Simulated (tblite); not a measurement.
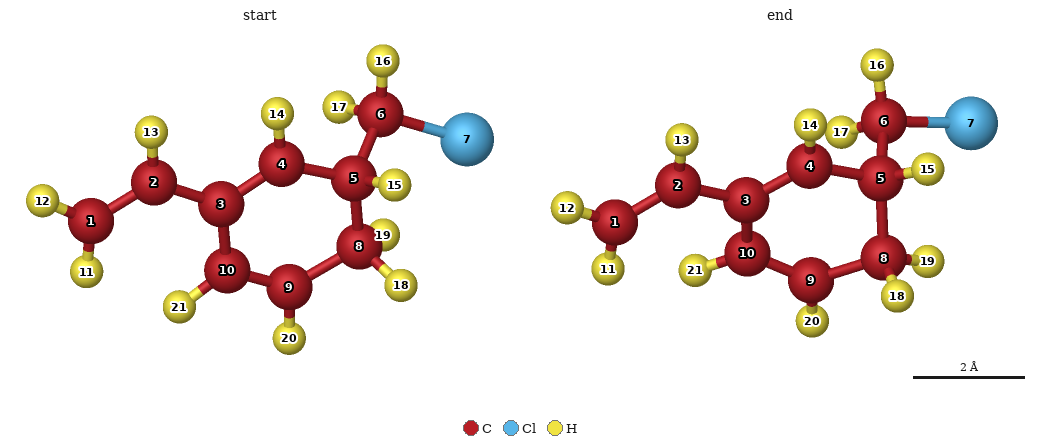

The structure of C9H11Cl before (left) and after (right) a relaxation, at one scale.

The picture is a ball-and-stick view, seen at a tilt.

Level of theory: GFN2-xTB geometry optimisation, gas phase (tblite 0.8.0). 

**Summarise the run.**

After 96 geometry steps the energy has fallen by 59.2 kJ/mol. The atom that moves furthest after the best rigid fit is H19 (0.91 Å). Largest moves by element: H 0.91 Å, Cl 0.52 Å, C 0.42 Å. Near-neighbour distances that change, for instance: C5–C8 1.491 → 1.531 Å, C5–H15 1.133 → 1.094 Å, C4–C5 1.465 → 1.503 Å, C8–C9 1.463 → 1.497 Å. Bond angles that change, for instance: C3–C2–H13 121.7° → 114.5°, C8–C9–C10 127.6° → 121.4°, Cl7–C6–H16 112.9° → 106.8°. Among other motions, torsion angles change about C5–C8 by about 45°, C4–C5 by about 30°, C8–C9 by about 25°.

Timing: the GFN2-xTB geometry optimisation behind this (21 atoms in its input) took 0.64 s on one thread of AMD EPYC 9R45, with a peak memory of 0.18 GiB. The host was shared with other jobs, which can slow a run.
